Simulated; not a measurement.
# MnFeSi2: what a guessed cell relaxes into

Where does this trial cell of MnFeSi2 go when cell and atoms are let free?

Method: DFT PBE, scalar-relativistic, plane waves, PAW.

## Step 1: The system as given

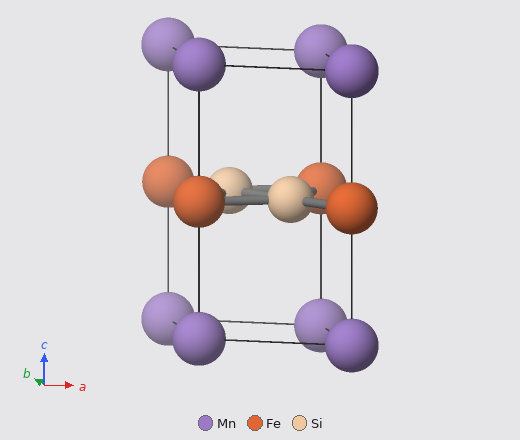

Start, viewed slightly off an axis; manganese light purple, iron orange, silicon light orange. Atoms on the faces are drawn again on the opposite ones.

Coordinates:

```cif
data_structure
_symmetry_space_group_name_H-M 'P 1'
_symmetry_Int_Tables_number 1
_cell_length_a 3.4952
_cell_length_b 3.4952
_cell_length_c 5.9822
_cell_angle_alpha 90.000
_cell_angle_beta 90.000
_cell_angle_gamma 120.000
_cell_volume 63.29
loop_
_atom_site_label
_atom_site_type_symbol
_atom_site_fract_x
_atom_site_fract_y
_atom_site_fract_z
_atom_site_occupancy
Mn1 Mn 0.00000 0.00000 0.00000 1
Fe1 Fe 0.00000 0.00000 0.50000 1
Si1 Si 0.33333 0.66667 0.50000 1
Si2 Si 0.66667 0.33333 0.50000 1
```

The cell is invented: random cell by space group and Wyckoff sites (P6/mmm, No. 191). The dimensions are guesses.

## Step 2: The guess as it stands, on a coarse mesh

input.yaml

```yaml
crystal:
  lattice:
    - [3.49522392, 0.0, 0.0]
    - [-1.74761196, 3.0269527, 0.0]
    - [0.0, 0.0, 5.98217961]
  atoms:
    - { symbol: Mn, position: [0.0, 0.0, 0.0], spin: 4.0 }
    - { symbol: Fe, position: [0.0, 0.0, 0.5], spin: 4.0 }
    - { symbol: Si, position: [0.33333333, 0.66666667, 0.5] }
    - { symbol: Si, position: [0.66666667, 0.33333333, 0.5] }
basis:
  ecutwfc: 420
kpoints:
  mp_grid: { grid: [6, 6, 4] }
hamiltonian:
  xc: pbe
scf:
  occupations: { method: gaussian, width: 0.1 }
  lower_state_search: "off"
output:
  forces: true
  stress: true
  eigenvalues: true
  populations: true
magnetization:
  spin_polarized: true
```

The run is started by

```bash
dft run input.yaml --threads 1 --pin off --max-ram 2560MiB --backend cpu --events-out ev --progress --plain --runs-dir out
```

What it wrote (excerpt; [...] marks lines left out):

```text
Warning: RAYON_NUM_THREADS=1 ignored (pool sized by the plan → 1); use --threads N
[...]
Pseudopotentials: kind: paw
Pseudopotential: Mn, paw, valence charge 15, recommended cutoff 420 eV (normal), Mn.paw
Pseudopotential: Fe, paw, valence charge 16, recommended cutoff 420 eV (normal), Fe.paw
Pseudopotential: Si, paw, valence charge 4, recommended cutoff 420 eV (normal), Si.paw
Functional definition: PBE
[...]
Crystal: 4 atoms, lattice volume = 63.291 Å³
Basis set: ecut = 420 eV, 1273 PW (Γ), exchange–correlation on 48×48×80 points (8 copies of the dense FFT grid, shifted against one another)
Bands: 29, of which v1, the nominal top of the filled ones, is band 20 counted from 1 (19 counted from 0)
Symmetry: 24 space group operations
Space group: P6/mmm (ITA 191), of the structure as read, at distance tolerance 4.0e-5 Å
Magnetic group: BNS 191.233 (UNI 1463), of the structure as read, at distance tolerance 4.0e-5 Å
k-points: 21 of 144
[...]
Starting moments: Σ|m| = 8 μB on 2 of 4 sites
[...]
SCF iter   1: F=—  HF=-9649.252747 eV  |F-HF|=—  |Δ(HF+E_count)|=         —  Δρ=2.24e-1 (↑8.41e-2 ↓2.24e-1)  dr2=4.55e1  dr2_m=1.28e1  M=5.103 μB ∫|m|=5.866 μB  β_m=0.30  ethr=3.10e-3  ⟨swp⟩=7.0  Hψ=6328  notcnv=0
[...]
spin=Collinear: Kerker preconditioning applied to the charge; magnetization (m = ρ↑ − ρ↓) channel mixes plain (no charge-response kernel on spin).
[...]
SCF iter  14: F=-9644.189093 eV  HF=-9644.189093 eV  |F-HF|=7.89e-8  |Δ(HF+E_count)|=   6.51e-8  Δρ=7.65e-6 (↑7.65e-6 ↓7.39e-6)  dr2=9.60e-8  dr2_m=3.58e-9  M=4.405 μB ∫|m|=4.656 μB  ethr=2.56e-10  ⟨swp⟩=11.3  Hψ=6258  notcnv=0
[...]
SCF converged after 14 iterations
Magnetization: 4.4045 μB (21.7023 up, 17.2977 down)
Absolute magnetization: 4.6709 μB (∫|ρ↑−ρ↓|, with the PAW one-centre terms)
Spin contamination: 0.1684 ħ² per cell (⟨S²⟩ above its minimum at these occupations)
Per-site moments (μB) at R_I (Å): [(4.322977558776437, 1.2338245445625), (-0.060808074031912136, 0.8324119934123163), (-0.00019963339289771488, 0.8324119934123163), (-0.00019963339289776202, 0.8324119934123163)]
Free energy (F): -9644.189093 eV
[...]
E sigma→0 (E₀):  -9644.184618 eV
Entropy (-TS):   -0.008949 eV (-2.237 meV/atom)
Fermi energy:    10.733448 eV
[...]
--- Forces (eV/Å), atoms counted from 1 ---
  atom   1  Mn    -0.00000000    -0.00000000     0.00000000
  atom   2  Fe     0.00000000    -0.00000000     0.00000000
  atom   3  Si    -0.00000000     0.00000000     0.00000000
  atom   4  Si    -0.00000000    -0.00000000     0.00000000
[...]
--- Stress (GPa, compression-positive) ---
       90.033444       0.000000       0.000000
        0.000000      90.033444       0.000000
        0.000000       0.000000     -17.016411
  P = ⅓ Tr σ = 54.3502 GPa (543.502 kbar)
--- Band table (eV; the first three rows and the last of 42) ---
[...]
--- Löwdin populations: 4 sites ---
  site symbol       q [e]    m [muB]
     0     Mn     14.4715     4.5154
     1     Fe     16.1346    -0.0731
     2     Si      3.8632    -0.0189
     3     Si      3.8632    -0.0189
  spilling = 0.017117 (of n_electrons = 39.000000)
```

It took 8.1 s on 1 thread of Intel Xeon Platinum 8259CL at 2.50GHz (Skylake/Cascade Lake), shared host; peak memory 0.42 GiB.

Site by site:

```
atom  moment in the atom's sphere (μB)  Löwdin electrons
 Mn1                              4.32             14.47
 Fe2                             -0.06             16.13
 Si3                              0.00              3.86
 Si4                              0.00              3.86
```

The Löwdin counts miss 0.67 of the 39 electrons, which the atomic orbitals do not span, so they are no charges.

From the probe: pressure 54.4 GPa, largest force 0.00 eV/Å, gap on this mesh none (metal). A cheap, loose relaxation comes first.

## Step 3: Coarse relaxation

Edit input.yaml of step 2 so:

```diff
@@ -26 +26,6 @@
   spin_polarized: true
+relax:
+  adjacent_minimum: "off"
+  f_tol: 0.04
+  max_steps: 70
+  cell: { stress_tol: 0.4 }
```

The run is started by

```bash
dft run input.yaml --threads 1 --pin off --max-ram 2560MiB --backend cpu --events-out ev --progress --plain --runs-dir out
```

What it wrote:

```text
Warning: RAYON_NUM_THREADS=1 ignored (pool sized by the plan → 1); use --threads N
Engine: dft, x86_64-unknown-linux-gnu
[... 5 set-up lines as earlier in the session ...]
  parameter kappa = 0.804
  parameter beta = 0.06672455060314922
  exchange = pbe_x(kappa = kappa, mu = beta*pi^2/3)
  correlation = pbe_c(beta = beta)
Crystal: 4 atoms, lattice volume = 63.291 Å³
Basis set: ecut = 420 eV, 1273 PW (Γ), exchange–correlation on 48×48×80 points (8 copies of the dense FFT grid, shifted against one another)
Bands: 29, of which v1, the nominal top of the filled ones, is band 20 counted from 1 (19 counted from 0)
[... 2 set-up lines as earlier in the session ...]
Magnetic group: BNS 191.233 (UNI 1463), of the structure as read, at distance tolerance 4.0e-5 Å
k-points: 21 of 144
Non-local potential: Mn, projectors of the file, l = 0: 3, l = 1: 2, l = 2: 3, l = 3: 1
Non-local potential: Fe, projectors of the file, l = 0: 3, l = 1: 2, l = 2: 3, l = 3: 1
Non-local potential: Si, projectors of the file, l = 0: 2, l = 1: 2, l = 2: 2
PAW form: soft (Blöchl's): semilocal exchange-correlation on the pseudo side does not see the compensation charge
PAW one-centre angular grid: Mn, 590 points (default); XC on 64 Gauss nodes
PAW one-centre angular grid: Fe, 590 points (default); XC on 64 Gauss nodes
PAW one-centre angular grid: Si, 110 points (default); XC on 64 Gauss nodes
Initial density: superposition of atomic densities (chi_scale 0.1, normalization cell)
Starting moments: Σ|m| = 8 μB on 2 of 4 sites
Initial wavefunctions: pseudopotential atomic-orbital guess
Functional: x = pbe(κ = 0.804, μ = 0.2195149727645171), c = pbe(β = 0.06672455060314922)
SCF iter   1: F=—  HF=-9649.252828 eV  |F-HF|=—  |Δ(HF+E_count)|=         —  Δρ=2.24e-1 (↑8.41e-2 ↓2.24e-1)  dr2=4.55e1  dr2_m=1.28e1  M=5.103 μB ∫|m|=5.866 μB  β_m=0.30  ethr=3.10e-3  ⟨swp⟩=7.0  Hψ=6378  notcnv=0
preconditioner: auto → Kerker (q_TF=auto, 2.517 Å⁻¹)  [metal: Δε(μ)=0.084 eV  Ē_g=9.422 eV  σ=0.100 eV  W_gap=0.45  n_scr=22 (ndim 8)  ℏωp=22.4 eV  f_vac=0.000  D(μ)=0.33/eV (n_scr^D=0)]
spin=Collinear: Kerker preconditioning applied to the charge; magnetization (m = ρ↑ − ρ↓) channel mixes plain (no charge-response kernel on spin).
SCF iter   2: F=—  HF=-9646.405229 eV  |F-HF|=—  |Δ(HF+E_count)|=    2.85e0  Δρ=1.50e-1 (↑1.50e-1 ↓1.01e-1)  dr2=1.50e1  dr2_m=7.89e0  M=5.095 μB ∫|m|=6.065 μB  β_m=0.30  ethr=3.10e-3  ⟨swp⟩=3.7  Hψ=3033  notcnv=0  defer=85
Mixer restart at iter 2: flushing history
spin-set hold released at iteration 2 (the charge has settled, or the pull on large starting moments outlasts its swing): the magnetisation degrees of freedom join the quasi-Newton model from the next iteration; the mixer history was flushed
SCF iter   3: F=—  HF=-9645.596302 eV  |F-HF|=—  |Δ(HF+E_count)|=   8.09e-1  Δρ=1.03e-1 (↑8.55e-2 ↓1.03e-1)  dr2=1.20e1  dr2_m=4.63e0  M=5.073 μB ∫|m|=5.877 μB  β_m=0.65  ethr=3.10e-3  ⟨swp⟩=2.5  Hψ=2491  notcnv=0  defer=88
SCF iter   4: F=—  HF=-9648.514562 eV  |F-HF|=—  |Δ(HF+E_count)|=    2.92e0  Δρ=1.68e-1 (↑1.68e-1 ↓1.61e-1)  dr2=6.12e1  dr2_m=1.36e0  M=4.350 μB ∫|m|=4.447 μB  β_m=0.36  ethr=3.10e-3  ⟨swp⟩=4.0  Hψ=2889  notcnv=0  defer=88  recentre
SCF iter   5: F=—  HF=-9644.431807 eV  |F-HF|=—  |Δ(HF+E_count)|=    4.08e0  Δρ=4.04e-2 (↑4.04e-2 ↓3.19e-2)  dr2=3.07e0  dr2_m=5.62e-1  M=4.787 μB ∫|m|=5.139 μB  β_m=0.39  ethr=3.10e-3  ⟨swp⟩=3.5  Hψ=3010  notcnv=0  defer=87
SCF iter   6: F=—  HF=-9644.172592 eV  |F-HF|=—  |Δ(HF+E_count)|=   2.59e-1  Δρ=1.33e-2 (↑1.33e-2 ↓9.69e-3)  dr2=1.36e-1  dr2_m=6.12e-2  M=4.486 μB ∫|m|=4.757 μB  β_m=0.55  ethr=3.10e-3  ⟨swp⟩=2.5  Hψ=1994  notcnv=0  defer=78
SCF iter   7: F=—  HF=-9644.195187 eV  |F-HF|=—  |Δ(HF+E_count)|=   2.26e-2  Δρ=1.15e-2 (↑3.95e-3 ↓1.15e-2)  dr2=1.76e-1  dr2_m=1.77e-2  M=4.330 μB ∫|m|=4.630 μB  β_m=0.60  ethr=3.49e-4  ⟨swp⟩=2.4  Hψ=2033  notcnv=0  defer=78
SCF iter   8: F=—  HF=-9644.189687 eV  |F-HF|=—  |Δ(HF+E_count)|=   5.50e-3  Δρ=4.36e-3 (↑2.02e-3 ↓4.36e-3)  dr2=2.59e-2  dr2_m=4.20e-3  M=4.360 μB ∫|m|=4.649 μB  β_m=0.80  ethr=3.49e-4  ⟨swp⟩=2.0  Hψ=1470  notcnv=0  defer=76
SCF iter   9: F=—  HF=-9644.188970 eV  |F-HF|=—  |Δ(HF+E_count)|=   7.17e-4  Δρ=8.83e-4 (↑6.89e-4 ↓8.83e-4)  dr2=1.22e-3  dr2_m=1.81e-4  M=4.392 μB ∫|m|=4.654 μB  β_m=0.89  ethr=6.65e-5  ⟨swp⟩=1.0  Hψ=1187  notcnv=0  defer=76
SCF iter  10: F=—  HF=-9644.189216 eV  |F-HF|=—  |Δ(HF+E_count)|=   2.47e-4  Δρ=6.39e-4 (↑2.41e-4 ↓6.39e-4)  dr2=9.52e-4  dr2_m=2.79e-5  M=4.409 μB ∫|m|=4.660 μB  β_m=0.89  ethr=3.14e-6  ⟨swp⟩=2.3  Hψ=1667  notcnv=0  defer=76
SCF iter  11: F=—  HF=-9644.189174 eV  |F-HF|=—  |Δ(HF+E_count)|=   4.25e-5  Δρ=1.49e-4 (↑1.27e-4 ↓1.49e-4)  dr2=9.43e-5  dr2_m=3.15e-6  M=4.407 μB ∫|m|=4.657 μB  β_m=0.95  ethr=2.44e-6  ⟨swp⟩=1.0  Hψ=1159  notcnv=0  defer=76
SCF iter  12: F=—  HF=-9644.189094 eV  |F-HF|=—  |Δ(HF+E_count)|=   7.98e-5  Δρ=4.05e-5 (↑4.05e-5 ↓3.53e-5)  dr2=1.06e-5  dr2_m=9.81e-8  M=4.405 μB ∫|m|=4.657 μB  β_m=0.97  ethr=2.42e-7  ⟨swp⟩=1.5  Hψ=1206  notcnv=0  defer=76
SCF iter  13: F=—  HF=-9644.189093 eV  |F-HF|=—  |Δ(HF+E_count)|=   1.19e-6  Δρ=1.96e-5 (↑1.96e-5 ↓1.16e-5)  dr2=3.84e-7  dr2_m=1.16e-7  M=4.405 μB ∫|m|=4.656 μB  β_m=0.99  ethr=2.73e-8  ⟨swp⟩=2.0  Hψ=1340  notcnv=0  defer=76
SCF iter  14: F=-9644.189093 eV  HF=-9644.189093 eV  |F-HF|=7.56e-8  |Δ(HF+E_count)|=   7.26e-8  Δρ=7.42e-6 (↑7.36e-6 ↓7.42e-6)  dr2=9.29e-8  dr2_m=3.60e-9  M=4.405 μB ∫|m|=4.656 μB  ethr=2.56e-10  ⟨swp⟩=11.0  Hψ=6158  notcnv=0
SCF 1 converged in 14 iterations: F = -9644.189093 eV  dr2 = 9.29e-8
relax step   1: F+E_penalty+E_count = -9644.18909272 eV  Δ(F+E_penalty+E_count) = +0.000e0 eV  max|allowed force component| = 2.961e-16 eV/Å  Δτ_max = 0.0000 Å  P = +54.350 GPa  Ω = 63.291 Å³  (14 SCF iters, dr2 threshold 1.00e-7 eV, accepted)
[... from here on, the SCF cycles and remarks between the steps are left out ...]
relax step   2: F+E_penalty+E_count = -9646.90043432 eV  Δ(F+E_penalty+E_count) = -2.711e0 eV  max|allowed force component| = 1.758e-16 eV/Å  Δτ_max = 0.0000 Å  P = +24.825 GPa  Ω = 68.429 Å³  energy of the carried Pulay correction = -3.597e-3 eV  (12 SCF iters, dr2 threshold 4.00e-7 eV, accepted)
relax step   3: F+E_penalty+E_count = -9648.35248950 eV  Δ(F+E_penalty+E_count) = -1.452e0 eV  max|allowed force component| = 8.327e-17 eV/Å  Δτ_max = 0.0000 Å  P = +9.376 GPa  Ω = 70.255 Å³  energy of the carried Pulay correction = -5.550e-3 eV  (12 SCF iters, dr2 threshold 4.00e-7 eV, accepted)
relax step   4: F+E_penalty+E_count = -9649.00879398 eV  Δ(F+E_penalty+E_count) = -6.563e-1 eV  max|allowed force component| = 4.742e-17 eV/Å  Δτ_max = 0.0000 Å  P = +3.080 GPa  Ω = 69.592 Å³  energy of the carried Pulay correction = -5.985e-3 eV  (11 SCF iters, dr2 threshold 4.00e-7 eV, accepted)
relax step   5: F+E_penalty+E_count = -9649.33275335 eV  Δ(F+E_penalty+E_count) = -3.240e-1 eV  max|allowed force component| = 7.214e-17 eV/Å  Δτ_max = 0.0000 Å  P = +0.988 GPa  Ω = 67.595 Å³  energy of the carried Pulay correction = -5.577e-3 eV  (11 SCF iters, dr2 threshold 4.00e-7 eV, accepted)
relax step   6: F+E_penalty+E_count = -9649.40179340 eV  Δ(F+E_penalty+E_count) = -6.904e-2 eV  max|allowed force component| = 7.691e-17 eV/Å  Δτ_max = 0.0000 Å  P = +0.663 GPa  Ω = 66.431 Å³  energy of the carried Pulay correction = -5.386e-3 eV  (11 SCF iters, dr2 threshold 4.00e-7 eV, accepted)
relax step   7: F+E_penalty+E_count = -9649.40224810 eV  Δ(F+E_penalty+E_count) = -4.547e-4 eV  max|allowed force component| = 5.797e-17 eV/Å  Δτ_max = 0.0000 Å  P = -0.183 GPa  Ω = 66.918 Å³  energy of the carried Pulay correction = -5.660e-3 eV  (9 SCF iters, dr2 threshold 4.00e-7 eV, accepted)
relax step   8: F+E_penalty+E_count = -9649.47618496 eV  Δ(F+E_penalty+E_count) = -7.394e-2 eV  max|allowed force component| = 7.177e-17 eV/Å  Δτ_max = 0.0000 Å  P = +1.372 GPa  Ω = 66.918 Å³  stress off target by 2.05e0 GPa  SCF on the basis re-selected at this cell (its energy is not comparable with the rows above)  (9 SCF iters)
relax step   9: F+E_penalty+E_count = -9649.48035156 eV  Δ(F+E_penalty+E_count) = -4.167e-3 eV  max|allowed force component| = 1.076e-16 eV/Å  Δτ_max = 0.0000 Å  P = -0.016 GPa  Ω = 67.546 Å³  energy of the carried Pulay correction = -2.153e-4 eV  (9 SCF iters, dr2 threshold 4.00e-7 eV, accepted)
relax step  10: F+E_penalty+E_count = -9649.48054878 eV  Δ(F+E_penalty+E_count) = -1.972e-4 eV  max|allowed force component| = 1.052e-16 eV/Å  Δτ_max = 0.0000 Å  P = -0.021 GPa  Ω = 67.546 Å³  stress off target by 1.97e-1 GPa  SCF on the basis re-selected at this cell (its energy is not comparable with the rows above)  (7 SCF iters)
basis re-selected at this cell: Δ(F+E_penalty+E_count) = -1.972e-4 eV, ΔP = -0.005 GPa vs the last step (what re-selecting the basis moved, of the pressure what is left beyond the Pulay correction that the steps carried, after the strain that the cell walked since its last selection, with what the two solves' SCF thresholds leave and, on support functions, any second-order correction that the steps lacked; it is no measure of the basis error at this ecutwfc). This SCF's stress stands 1.97e-1 GPa from its target on what of the cell is left free (relax.cell.stress_tol is 4.00e-1 GPa) and its largest allowed force component is 1.05e-16 eV/Å (relax.f_tol is 4.00e-2 eV/Å): within both
SCF converged after 7 iterations
Magnetization: 4.9104 μB (21.9552 up, 17.0448 down)
Absolute magnetization: 5.0467 μB (∫|ρ↑−ρ↓|, with the PAW one-centre terms)
Spin contamination: 0.0605 ħ² per cell (⟨S²⟩ above its minimum at these occupations)
Per-site moments (μB) at R_I (Å): [(4.034070488850536, 0.994263949317246), (0.38729337259243485, 0.9579542925875469), (-0.00735671997321249, 0.9579542925875469), (-0.007356719973212604, 0.9579542925875469)]
Free energy (F): -9649.480549 eV
Harris-Foulkes:  -9649.480549 eV  (|F-HF|=4.15e-10)
Internal energy: -9649.476247 eV  (E = F + TS)
E sigma→0 (E₀):  -9649.478398 eV
Entropy (-TS):   -0.004301 eV (-1.075 meV/atom)
Fermi energy:    10.404897 eV
--- Per-component energies (eV) ---
  E_band       = -620.043411
  E_kinetic    = 743.376275
  E_local      = -6033.480406  (includes V_loc(G=0)·N_el)
  E_nonlocal   = 513.695089
  E_hartree    = 2578.518068
  E_xc         = -342.546606
  E_vxc        = -391.708714  (∫ρ·V_xc dr)
  E_paw        = -3695.915470  (= ΣΔE_a)
  E_vpaw       = -608.961754  (= ΣTr[D̂ρ^β])
  E_aug_tail   = 0.000875  (compensation charges beyond the density's cutoff)
  E_ewald      = -3413.124072
  E_smearing   = -0.004301  (= −TS)
  E_closure    = -0.000000  (closes the sum)
  Σ components = -9649.480549   (vs F -9649.480549, Δ=0.00e0)
--- Forces (eV/Å), atoms counted from 1 ---
  atom   1  Mn     0.00000000     0.00000000     0.00000000
  atom   2  Fe    -0.00000000     0.00000000     0.00000000
  atom   3  Si     0.00000000     0.00000000     0.00000000
  atom   4  Si     0.00000000    -0.00000000     0.00000000
  max |Σ_I F_I| component: 4.63e-18 eV/Å
--- Stress (GPa, compression-positive) ---
       -0.129522       0.000000       0.000000
        0.000000      -0.129522       0.000000
        0.000000       0.000000       0.197087
  P = ⅓ Tr σ = -0.0207 GPa (-0.207 kbar)
--- Band table (eV; the first three rows and the last of 42) ---
  k-point 0 ↑: bands = ["-76.5082", "-71.2815", "-42.6783", "-42.6783", "-42.4984", "-40.1414", "-40.1414", "-39.7920", "-2.1243", "5.3542", "5.3542", "6.3134", "6.5353", "7.0973", "7.0973", "7.2032", "7.5232", "7.5232", "9.7105", "9.7105", "10.0581", "10.6054", "10.6054", "12.3545", "12.4740", "12.4740", "15.6576", "17.0831", "17.7316"]
[... 3 lines left out ...]
--- Relaxed structure (8 steps of the walk, 8 accepted, 2 SCFs on fresh bases) ---
  F+E_penalty+E_count = -9649.48054878 eV   max|allowed force component| = 1.052e-16 eV/Å   (the final SCF, on the basis selected at the relaxed cell)
  cell:  # Å, volume = 67.5463 Å³
    - [4.022364863249293, 0.0, 0.0]
    - [-2.0111824316246465, 3.4834701548638076, 0.0]
    - [0.0, 0.0, 4.8206736936593755]
  atoms:
    - { symbol: Mn, position: [-3.048470063714834e-35, -1.653614102689983e-34, 0.0] }
    - { symbol: Fe, position: [1.4096994623762606e-34, 1.063747749425821e-34, 0.49999999999999994] }
    - { symbol: Si, position: [0.33333333333333326, 0.6666666666666665, 0.49999999999999994] }
    - { symbol: Si, position: [0.6666666666666666, 0.33333333333333326, 0.49999999999999994] }
--- Löwdin populations: 4 sites ---
  site symbol       q [e]    m [muB]
     0     Mn     14.3179     4.5510
     1     Fe     15.9470     0.4024
     2     Si      4.0958    -0.0381
     3     Si      4.0958    -0.0381
  spilling = 0.013935 (of n_electrons = 39.000000)
```

Wall time 65 s (1 thread of Intel Xeon Platinum 8259CL at 2.50GHz (Skylake/Cascade Lake), shared host); peak memory 0.43 GiB.

Relaxation path:

```
step  E - E(step 1) (eV/cell)  largest force component (eV/Å)  pressure (GPa)  volume (Å³)
   1                   0.0000                          0.0000           54.35        63.29
   2                  -2.7113                          0.0000           24.83        68.43
   3                  -4.1634                          0.0000            9.38        70.25
   4                  -4.8197                          0.0000            3.08        69.59
   5                  -5.1437                          0.0000            0.99        67.59
   6                  -5.2127                          0.0000            0.66        66.43
   7                  -5.2132                          0.0000           -0.18        66.92
   8                  -5.2871                          0.0000            1.37        66.92
   9                  -5.2913                          0.0000           -0.02        67.55
  10                  -5.2915                          0.0000           -0.02        67.55
```

Step 1 is the start. Steps 8, 10 each repeat the geometry before them on a plane-wave basis chosen anew, so the energy can jump there without any move.

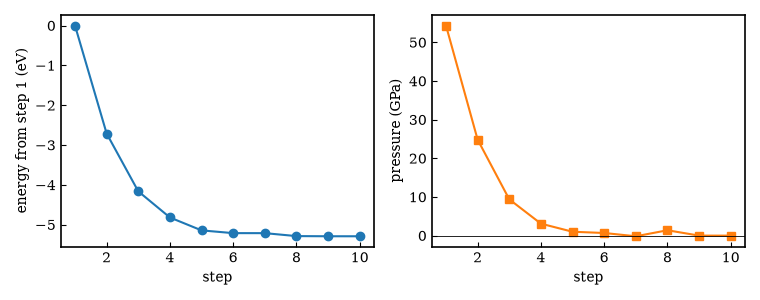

Energy and pressure along the relaxation.

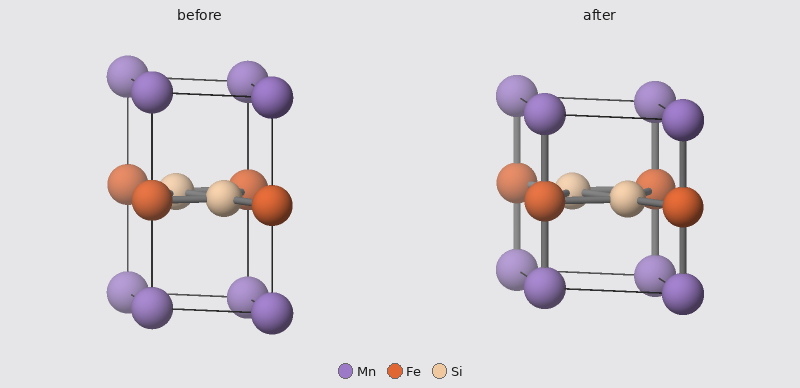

Before and after, at one scale.

|  | before | after | change |
| --- | --- | --- | --- |
| a (Å) | 3.495 | 4.022 | +15.1 % |
| b (Å) | 3.495 | 4.022 | +15.1 % |
| c (Å) | 5.982 | 4.821 | -19.4 % |
| volume (Å³/atom) | 15.82 | 16.89 | +6.7 % |
| shortest distance (Å) | 2.018 | 2.322 | +15.1 % |
| space group (0.01 Å) | P6/mmm | P6/mmm | same |

The run keeps the 24 symmetry operations of the start, so it could not have lowered the symmetry.

Per atom:

```
atom  moment in the atom's sphere (μB)  Löwdin electrons
 Mn1                              4.03             14.32
 Fe2                              0.39             15.95
 Si3                             -0.01              4.10
 Si4                             -0.01              4.10
```

The Löwdin counts miss 0.54 of the 39 electrons, which the atomic orbitals do not span, so they are no charges.

(Continued in part 2 of 2.)
